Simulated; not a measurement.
Run report: MoSe, single-point calculation

MoSe (P6₃/mmc, 4 atoms in the cell), computed with DFT r2SCAN+U, scalar-relativistic, plane waves, PAW, Ueff = 4.38 eV on Mo d.

The structure was built on a prototype by a generator; it need not be a known phase. The run did not end well. It belongs to a series of runs on one base structure; here: volume fm: 1.18 V/V0. Figures and captions count atoms from 1; the log counts them from 0 in places.

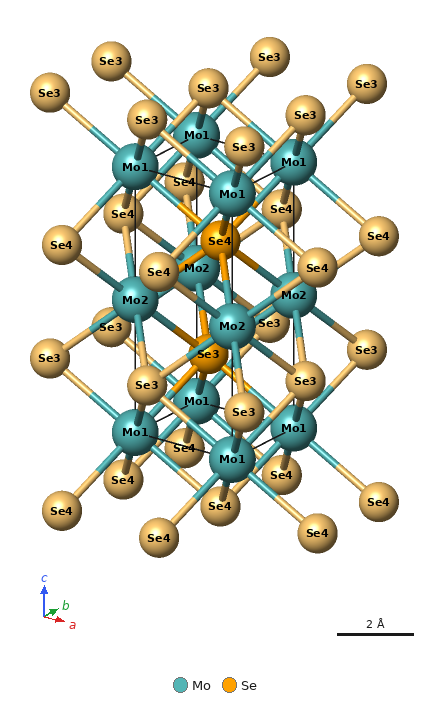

The structure as given in the input (ball-and-stick view of the cell of the calculation, seen slightly off an axis; neighbours outside the cell are drawn fainter; atoms are numbered from 1 in the order of the input). An atom can appear more than once, as a periodic image. Near neighbours in the periodic cell (some may lie outside the picture): Mo has 6 Se at 3.04 Å; Se has 6 Mo at 3.04 Å.

The input
```yaml
crystal:
  lattice:
    - [4.2322493352, 0.0, 0.0]
    - [-2.1161246676, 3.6652354395, 0.0]
    - [0.0, 0.0, 7.2059301728]
  atoms:
    - { symbol: Mo, position: [0.0, 0.0, 0.0], spin: 2.0 }
    - { symbol: Mo, position: [0.0, 0.0, 0.5], spin: 2.0 }
    - { symbol: Se, position: [0.3333333333, 0.6666666667, 0.25] }
    - { symbol: Se, position: [0.6666666667, 0.3333333333, 0.75] }
basis:
  ecutwfc: 500
kpoints:
  mp_grid: { grid: [12, 12, 6] }
hamiltonian:
  xc: r2scan
  hubbard: { sites: [{ species: Mo, l: d, u_eff: 4.38 }] }
scf:
  occupations: { method: gaussian, width: 0.1 }
output:
  forces: true
  stress: true
  eigenvalues: true
  populations: true
magnetization:
  spin_polarized: true
```

Hardware: 1 thread of Intel Xeon (Sapphire Rapids), 32 GiB of memory available, shared host.

Command:
```bash
dft run input.yaml --threads 1 --pin off --max-ram 2560MiB --backend cpu --events-out ev --progress --plain --runs-dir out
```

Log
```
Mo: projections on atomic orbitals take those of the free atom [Ar 3d10] 4s2 4p6 4d5 5s1, of charge +0.00 (hamiltonian.pseudopotentials.projection_atoms); the dataset's partial waves leave at most 6.0e-6 of an orbital's norm unspanned inside its sphere
Se: projections on atomic orbitals take those of the free atom [Ar] 3d10 4s2 4p4, of charge +0.00 (hamiltonian.pseudopotentials.projection_atoms); the dataset's partial waves leave at most 2.3e-6 of an orbital's norm unspanned inside its sphere
Engine: dft, x86_64-unknown-linux-gnu
Pseudopotentials: kind: paw
Pseudopotential: Mo, paw, valence charge 14, recommended cutoff 500 eV (meta_gga), Mo.paw
Pseudopotential: Se, paw, valence charge 16, recommended cutoff 500 eV (meta_gga), Se.paw
Functional definition: r2SCAN
  parameter k0 = 0.174
  parameter k1 = 0.065
  parameter a1 = 4.9479
  exchange = r2scan_x(k0 = k0, k1 = k1, a1 = a1)
  correlation = r2scan_c
Crystal: 4 atoms, lattice volume = 111.780 Å³
Basis set: ecut = 500 eV, 2865 PW (Γ), exchange–correlation on 128×128×216 points (64 copies of the dense FFT grid, shifted against one another)
Bands: 39, of which v1, the nominal top of the filled ones, is band 30 counted from 1 (29 counted from 0)
Symmetry: 24 space group operations
Space group: P63/mmc (ITA 194), of the structure as read, at distance tolerance 4.8e-5 Å
Magnetic group: BNS 194.263 (UNI 1493), of the structure as read, at distance tolerance 4.8e-5 Å
k-points: 76 of 864
Non-local potential: Mo, projectors of the file, l = 0: 3, l = 1: 2, l = 2: 2, l = 3: 1
Non-local potential: Se, projectors of the file, l = 0: 2, l = 1: 2, l = 2: 3, l = 3: 1
PAW form: soft (Blöchl's): semilocal exchange-correlation on the pseudo side does not see the compensation charge
PAW frozen core: Mo, regenerated for the run's functional (the file was generated under x = pbe(κ = 0.804, μ = 0.2195149727645171), c = pbe(β = 0.06672455060314922))
PAW frozen core: Se, regenerated for the run's functional (the file was generated under x = pbe(κ = 0.804, μ = 0.2195149727645171), c = pbe(β = 0.06672455060314922))
PAW one-centre angular grid: Mo, 590 points (default); XC on 160 Gauss nodes
PAW one-centre angular grid: Se, 590 points (default); XC on 160 Gauss nodes
Initial density: superposition of atomic densities (chi_scale 0.1, normalization cell)
Starting moments: Σ|m| = 4 μB on 2 of 4 sites
Initial wavefunctions: pseudopotential atomic-orbital guess
Functional: x = r2scan, c = r2scan; τ floored in thin density (d = 2e-4 eV/Å³)
SCF iter   1: F=—  HF=-20880.942525 eV  |F-HF|=—  |Δ(HF+E_count)|=         —  Δρ=5.03e-2 (↑3.16e-2 ↓5.03e-2)  dr2=4.25e0  dr2_τ=2.64e-1  dr2_m=1.37e0  M=7.969 μB ∫|m|=8.052 μB  β_m=1.00  ethr=3.10e-3  ⟨swp⟩=5.8  Hψ=20009  notcnv=0
preconditioner: auto → Kerker (q_TF=auto, 2.460 Å⁻¹)  [metal: Δε(μ)=0.025 eV  Ē_g=7.642 eV  σ=0.100 eV  W_gap=0.14  n_scr=34 (ndim 8)  ℏωp=17.2 eV  f_vac=0.012  D(μ)=2.19/eV (n_scr^D=10)]
spin=Collinear: Kerker preconditioning applied to the charge; magnetization (m = ρ↑ − ρ↓) channel mixes plain (no charge-response kernel on spin).
SCF iter   2: F=—  HF=-20884.480909 eV  |F-HF|=—  |Δ(HF+E_count)|=    3.54e0  Δρ=1.84e-2 (↑9.62e-3 ↓1.84e-2)  dr2=1.61e0  dr2_τ=1.05e-2  dr2_m=4.96e-2  M=8.000 μB ∫|m|=8.692 μB  β_m=1.00  ethr=3.10e-3  ⟨swp⟩=2.7  Hψ=11460  notcnv=0  defer=266  κ⁻¹=1.0e0(r=1)
SCF iter   3: F=—  HF=-20884.976199 eV  |F-HF|=—  |Δ(HF+E_count)|=   4.95e-1  Δρ=7.52e-3 (↑7.21e-3 ↓7.52e-3)  dr2=9.97e-2  dr2_τ=1.39e-2  dr2_m=3.09e-2  M=8.000 μB ∫|m|=9.159 μB  β_m=1.00  ethr=2.68e-3  ⟨swp⟩=2.5  Hψ=10042  notcnv=0  defer=271  κ⁻¹=3.2e-3(r=2)
SCF iter   4: F=—  HF=-20885.381593 eV  |F-HF|=—  |Δ(HF+E_count)|=   4.05e-1  Δρ=5.33e-3 (↑5.33e-3 ↓2.62e-3)  dr2=4.19e-2  dr2_τ=1.80e-3  dr2_m=6.20e-3  M=8.000 μB ∫|m|=9.398 μB  β_m=1.00  ethr=1.66e-4  ⟨swp⟩=2.6  Hψ=11328  notcnv=0  defer=272  κ⁻¹=1.9e-3(r=3)
SCF iter   5: F=—  HF=-20885.593182 eV  |F-HF|=—  |Δ(HF+E_count)|=   2.12e-1  Δρ=1.43e-3 (↑1.43e-3 ↓8.74e-4)  dr2=2.59e-3  dr2_τ=3.65e-4  dr2_m=6.39e-4  M=8.000 μB ∫|m|=9.478 μB  β_m=1.20  ethr=6.98e-5  ⟨swp⟩=2.8  Hψ=11839  notcnv=0  defer=272
Mixer restart at iter 5: flushing history
spin-set hold released at iteration 5 (site moments contracting): the magnetisation degrees of freedom join the quasi-Newton model from the next iteration; the mixer history was flushed
SCF iter   6: F=—  HF=-20885.705177 eV  |F-HF|=—  |Δ(HF+E_count)|=   1.12e-1  Δρ=1.14e-3 (↑1.14e-3 ↓6.55e-4)  dr2=3.10e-3  dr2_τ=6.79e-5  dr2_m=2.33e-4  M=8.000 μB ∫|m|=9.555 μB  β_m=1.20  ethr=4.31e-6  ⟨swp⟩=2.0  Hψ=10231  notcnv=0  defer=272  κ⁻¹=1.0e0(r=1)
SCF iter   7: F=—  HF=-20885.822513 eV  |F-HF|=—  |Δ(HF+E_count)|=   1.17e-1  Δρ=8.83e-4 (↑5.64e-4 ↓8.83e-4)  dr2=4.55e-3  dr2_τ=1.41e-5  dr2_m=5.00e-5  M=8.000 μB ∫|m|=9.705 μB  β_m=1.20  ethr=4.31e-6  ⟨swp⟩=2.4  Hψ=11500  notcnv=0  defer=272  κ⁻¹=7.6e-3(r=2)
SCF iter   8: F=—  HF=-20885.822619 eV  |F-HF|=—  |Δ(HF+E_count)|=   1.06e-4  Δρ=4.32e-4 (↑3.79e-4 ↓4.32e-4)  dr2=1.43e-3  dr2_τ=1.31e-5  dr2_m=6.31e-6  M=8.000 μB ∫|m|=9.696 μB  β_m=1.20  ethr=4.31e-6  ⟨swp⟩=2.3  Hψ=10455  notcnv=0  defer=270  κ⁻¹=5.6e-3(r=3)
SCF iter   9: F=—  HF=-20885.822639 eV  |F-HF|=—  |Δ(HF+E_count)|=   2.03e-5  Δρ=2.09e-4 (↑2.09e-4 ↓2.06e-4)  dr2=2.34e-4  dr2_τ=3.00e-6  dr2_m=2.86e-6  M=8.000 μB ∫|m|=9.694 μB  β_m=1.20  ethr=2.38e-6  ⟨swp⟩=3.0  Hψ=10249  notcnv=0  defer=270  κ⁻¹=6.9e-4(r=4)
SCF iter  10: F=—  HF=-20885.822631 eV  |F-HF|=—  |Δ(HF+E_count)|=   8.15e-6  Δρ=1.40e-4 (↑1.40e-4 ↓1.40e-4)  dr2=9.14e-5  dr2_τ=1.50e-6  dr2_m=7.50e-7  M=8.000 μB ∫|m|=9.696 μB  β_m=1.20  ethr=3.90e-7  ⟨swp⟩=2.1  Hψ=7100  notcnv=0  defer=270  κ⁻¹=2.5e-4(r=5)
SCF iter  11: F=—  HF=-20885.822650 eV  |F-HF|=—  |Δ(HF+E_count)|=   1.95e-5  Δρ=6.46e-5 (↑6.45e-5 ↓6.46e-5)  dr2=1.95e-5  dr2_τ=3.21e-7  dr2_m=8.06e-7  M=8.000 μB ∫|m|=9.697 μB  β_m=1.20  ethr=1.52e-7  ⟨swp⟩=2.0  Hψ=10100  notcnv=0  defer=269  κ⁻¹=7.1e-5(r=6)
SCF iter  12: F=—  HF=-20885.822659 eV  |F-HF|=—  |Δ(HF+E_count)|=   9.05e-6  Δρ=3.72e-5 (↑3.72e-5 ↓3.60e-5)  dr2=6.27e-6  dr2_τ=9.50e-8  dr2_m=6.71e-8  M=8.000 μB ∫|m|=9.696 μB  β_m=1.20  ethr=3.26e-8  ⟨swp⟩=2.0  Hψ=7640  notcnv=0  defer=270  κ⁻¹=1.9e-5(r=7)
SCF iter  13: F=—  HF=-20885.822659 eV  |F-HF|=—  |Δ(HF+E_count)|=   5.53e-7  Δρ=2.71e-5 (↑2.71e-5 ↓2.69e-5)  dr2=3.03e-6  dr2_τ=4.11e-8  dr2_m=1.02e-8  M=8.000 μB ∫|m|=9.695 μB  β_m=1.20  ethr=1.05e-8  ⟨swp⟩=2.0  Hψ=9889  notcnv=0  defer=270  κ⁻¹=3.6e-6(r=8)
SCF iter  14: F=—  HF=-20885.822660 eV  |F-HF|=—  |Δ(HF+E_count)|=   1.46e-6  Δρ=1.41e-5 (↑1.28e-5 ↓1.41e-5)  dr2=7.16e-7  dr2_τ=1.69e-8  dr2_m=9.31e-9  M=8.000 μB ∫|m|=9.695 μB  β_m=1.20  ethr=5.05e-9  ⟨swp⟩=2.0  Hψ=9848  notcnv=0  defer=270  κ⁻¹=1.1e-6(r=8)
SCF iter  15: F=—  HF=-20885.822660 eV  |F-HF|=—  |Δ(HF+E_count)|=   3.15e-8  Δρ=5.50e-6 (↑5.25e-6 ↓5.50e-6)  dr2=8.97e-8  dr2_τ=2.89e-9  dr2_m=1.98e-9  M=8.000 μB ∫|m|=9.695 μB  β_m=1.20  ethr=1.67e-10  ⟨swp⟩=6.4  Hψ=25298  notcnv=0  κ⁻¹=3.4e-5(r=8)
SCF iter  16: F=-20885.822660 eV  HF=-20885.822660 eV  |F-HF|=6.56e-8  |Δ(HF+E_count)|=   4.95e-8  Δρ=4.05e-6 (↑4.05e-6 ↓3.92e-6)  dr2=5.33e-8  dr2_τ=1.35e-9  dr2_m=2.07e-10  M=8.000 μB ∫|m|=9.695 μB  ethr=1.49e-10  ⟨swp⟩=3.6  Hψ=18283  notcnv=0
SCF 1 converged in 16 iterations: F = -20885.822660 eV  dr2 = 5.33e-8
  greatest PAW one-centre occupation: 1.002 electrons in one spin orbital (limit 2), on the Mo atom at site 1 (counted from 0), in its partial waves of l = 1
```

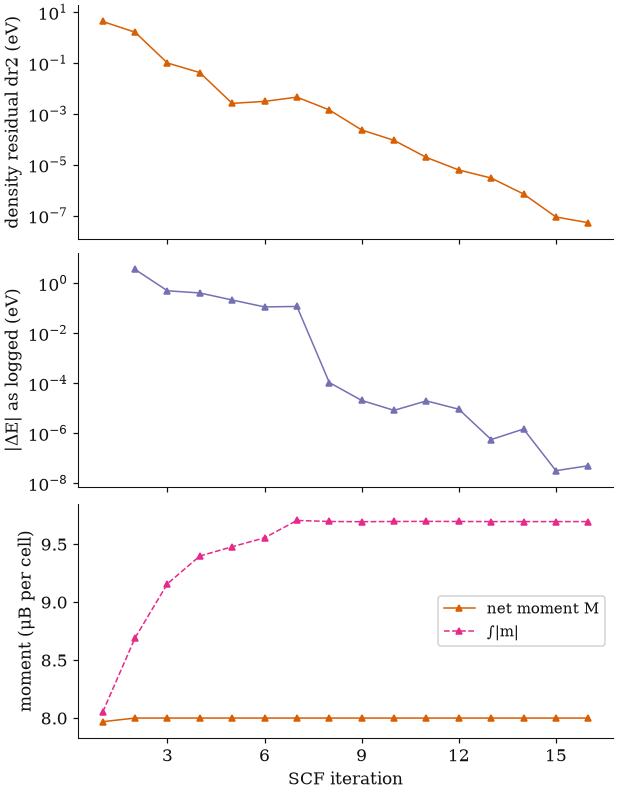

Convergence of the self-consistent field: density residual dr2, size of the energy change and magnetic moment against the SCF iteration. The residual falls almost steadily, with no more than small rises. The field converged; the run failed or was cut off later. The net moment stays at 8.0 μB per cell.

```
this state was not tested for a lower state beside it, because the mixer in use, unlike msr1, does not test its closes by its own steps (another_mixer; see scf.mixing.algorithm and scf.lower_state_search)
SCF converged after 16 iterations
Magnetization: 8.0000 μB (34.0000 up, 26.0000 down)
Absolute magnetization: 9.6546 μB (∫|ρ↑−ρ↓|, with the PAW one-centre terms)
Spin contamination: 0.5913 ħ² per cell (⟨S²⟩ above its minimum at these occupations)
Per-site moments (μB) at R_I (Å): [(3.703241462571971, 1.2522608776257464), (3.7032414625719685, 1.2522608776257467), (-0.3800707278149896, 1.2522608776257467), (-0.380070727814989, 1.2522608776257464)]
Free energy (F): -20885.822660 eV
Harris-Foulkes:  -20885.822660 eV  (|F-HF|=6.56e-8)
Internal energy: -20885.817602 eV  (E = F + TS)
E sigma→0 (E₀):  -20885.820131 eV
Entropy (-TS):   -0.005058 eV (-1.264 meV/atom)
Fermi energy:    8.454874 eV
--- Per-component energies (eV) ---
  E_band       = -1245.974560
  E_kinetic    = 1111.444471
  E_local      = -7530.637487  (includes V_loc(G=0)·N_el)
  E_nonlocal   = -891.299515
  E_hartree    = 3318.318239
  E_xc         = -547.170384
  E_vxc        = -716.089950  (∫ρ·V_xc dr)
  E_hubbard    = 2.462329  (on-site DFT+U / exact-exchange correction)
  E_vhub       = -16.238198  (the Hubbard potential's part of the band-sum identity)
  E_paw        = -10291.522706  (= ΣΔE_a)
  E_vpaw       = 114.591554  (= ΣTr[D̂ρ^β])
  E_aug_tail   = -0.000407  (compensation charges beyond the density's cutoff)
  E_vtau       = 45.609924  (kinetic-family band-sum trace: ∫τ·v_τ [+ j·A + Jᵃ·Aᵃ] dr)
  E_ewald      = -6053.440195
  E_core_change = -3.971948  (= ΣΔE_core)
  E_smearing   = -0.005058  (= −TS)
  E_closure    = 0.000000  (closes the sum)
  Σ components = -20885.822660   (vs F -20885.822660, Δ=0.00e0)
--- Forces (eV/Å), atoms counted from 1 ---
  atom   1  Mo     0.00000000     0.00000000     0.00000000
  atom   2  Mo     0.00000000     0.00000000     0.00000000
  atom   3  Se     0.00000000    -0.00000000    -0.00000000
  atom   4  Se     0.00000000     0.00000000     0.00000000
  max |Σ_I F_I| component: 9.25e-18 eV/Å
--- Stress (GPa, compression-positive) ---
       -7.342854       0.000000       0.000000
       -0.000000      -7.342854      -0.000000
        0.000000      -0.000000      -8.415576
  P = ⅓ Tr σ = -7.7004 GPa (-77.004 kbar)
--- Band table (eV; the first three rows and the last of 152) ---
  k-point 0 ↑: bands = ["-55.0420", "-55.0408", "-39.9188", "-39.9188", "-39.9186", "-39.9186", "-39.9159", "-39.9157", "-39.9153", "-39.9153", "-39.9152", "-39.9152", "-28.6726", "-28.6196", "-28.6196", "-28.6142", "-28.6142", "-28.6116", "-4.8231", "-4.2527", "2.8581", "3.8526", "4.1150", "4.1150", "4.8892", "4.8892", "5.0323", "5.0323", "6.3564", "6.3564", "6.9671", "7.0495", "7.2758", "7.2758", "8.9147", "9.9894", "9.9894", "11.5948", "15.1245"]
  k-point 1 ↑: bands = ["-55.0413", "-55.0404", "-39.9188", "-39.9188", "-39.9186", "-39.9186", "-39.9159", "-39.9157", "-39.9153", "-39.9153", "-39.9152", "-39.9152", "-28.6690", "-28.6192", "-28.6192", "-28.6161", "-28.6145", "-28.6145", "-4.7889", "-4.2959", "2.9736", "3.8861", "4.1711", "4.1711", "4.9348", "4.9348", "4.9695", "4.9695", "6.0667", "6.0667", "6.6413", "6.7613", "7.6382", "7.6382", "9.4518", "9.8533", "9.8533", "11.7250", "15.2514"]
  k-point 2 ↑: bands = ["-55.0401", "-55.0397", "-39.9188", "-39.9188", "-39.9186", "-39.9186", "-39.9158", "-39.9157", "-39.9153", "-39.9153", "-39.9152", "-39.9152", "-28.6587", "-28.6281", "-28.6183", "-28.6183", "-28.6156", "-28.6156", "-4.6930", "-4.4094", "3.2908", "3.8968", "4.3300", "4.3300", "4.7960", "4.7960", "5.0719", "5.0719", "5.6421", "5.6421", "6.1026", "6.3291", "8.2720", "8.2720", "9.4726", "9.4726", "10.4313", "11.8056", "14.8936"]
  k-point 75 ↓: bands = ["-51.9877", "-51.9877", "-39.9797", "-39.9797", "-39.9796", "-39.9796", "-39.9789", "-39.9789", "-39.9789", "-39.9789", "-39.9788", "-39.9788", "-25.1348", "-25.1348", "-25.1093", "-25.1093", "-25.1092", "-25.1092", "-4.6079", "-4.6079", "4.8971", "4.8971", "4.9630", "4.9630", "5.9162", "5.9162", "12.5054", "12.5054", "13.3234", "13.3234", "13.3367", "13.3367", "13.6726", "13.6726", "14.5153", "14.5153", "14.5676", "14.5676", "14.7835"]
Occupation matrices written to [file]
--- Löwdin populations: 4 sites ---
  site symbol       q [e]    m [muB]
     0     Mo     13.3353     4.4780
     1     Mo     13.3353     4.4780
     2     Se     16.5858    -0.5192
     3     Se     16.5858    -0.5192
  spilling = 0.002630 (of n_electrons = 60.000000)
Error: SIGTERM received: cancelled ahead of the end of the searches for a lower state and the checks behind the self-consistent cycle: the result that stood is reported, with what was made of it, and may lie above the state on which the run would have ended. A resume of [file] goes on from the state saved last, or from a result that was left at `state.next`, and makes the searches and checks that nothing else bars: give the resume the same folder of runs
Name the folder of runs with --runs-dir
```

File populations.tsv
```
# site	symbol	l	j	q_up	q_dn
# orbitals = lowdin
# n_electrons = 60.000000
# spilling = 0.002630
# projection_atom_Mo: [Ar 3d10] 4s2 4p6 4d5 5s1
# projection_atom_Se: [Ar] 3d10 4s2 4p4
0	Mo	0_4S	-	0.996990	0.996446
0	Mo	0_5S	-	0.320453	0.191589
0	Mo	1_4P	-	2.998758	2.998466
0	Mo	2_4D	-	4.590453	0.242162
1	Mo	0_4S	-	0.996990	0.996446
1	Mo	0_5S	-	0.320453	0.191589
1	Mo	1_4P	-	2.998758	2.998466
1	Mo	2_4D	-	4.590453	0.242162
2	Se	0_4S	-	0.953755	0.920857
2	Se	1_4P	-	2.079594	2.631725
2	Se	2_3D	-	4.999960	4.999899
3	Se	0_4S	-	0.953755	0.920857
3	Se	1_4P	-	2.079594	2.631725
3	Se	2_3D	-	4.999960	4.999899
```

What the run reported

- outcome: stopped at the time limit
- space group (tolerance 0.01 Å): P6₃/mmc (194)
- electrons treated: 60
- free energy: −20885.8227 eV
- Fermi energy: 8.455 eV
- net moment of the cell: 8.00 μB
- integrated absolute moment: 9.65 μB
- pressure: −7.70 GPa
- largest force (length of the vector): under 0.001 eV/Å
- wall time: 90 s
- peak memory: 1.3 GiB

Diagnosis

The run was cut off by its time limit, so the output is incomplete. The electronic state found may not be the lowest one. The program warns: the search outside the symmetry group is no proof of a minimum; the state was not tested for a lower one.
